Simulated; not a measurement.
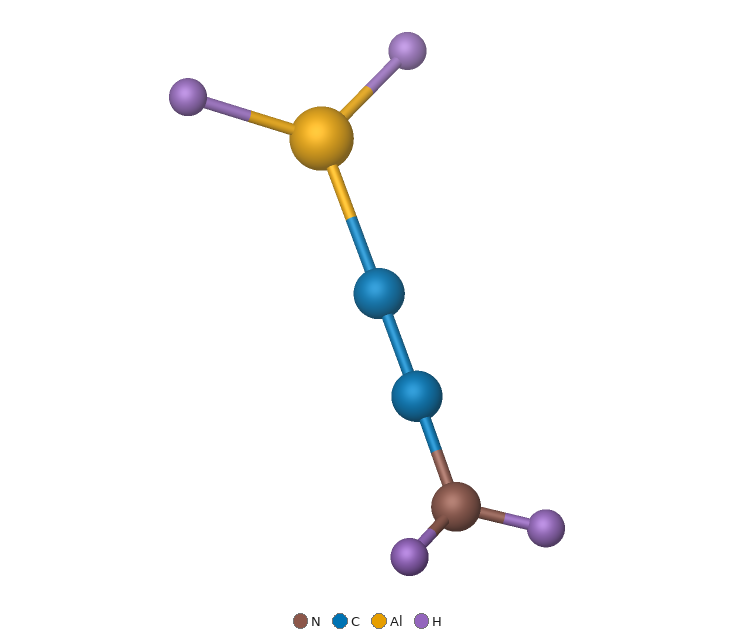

The computed structure is the end point of a PBE-D4/def2-SVP optimisation. No frequency run is at hand to confirm it as a minimum. Level of theory: RKS PBE-D4/def2-SVP.

Q: What is the dispersion correction?

A: −11.9 kJ/mol.

Q: What is the dipole moment?

A: 4.12 D.

Timing: a run of the calculation behind this (8 atoms in its input) took 15 s (wall time) on 2 threads of Arm Neoverse V1. The host was shared, so the time is rough. The program was a development build.
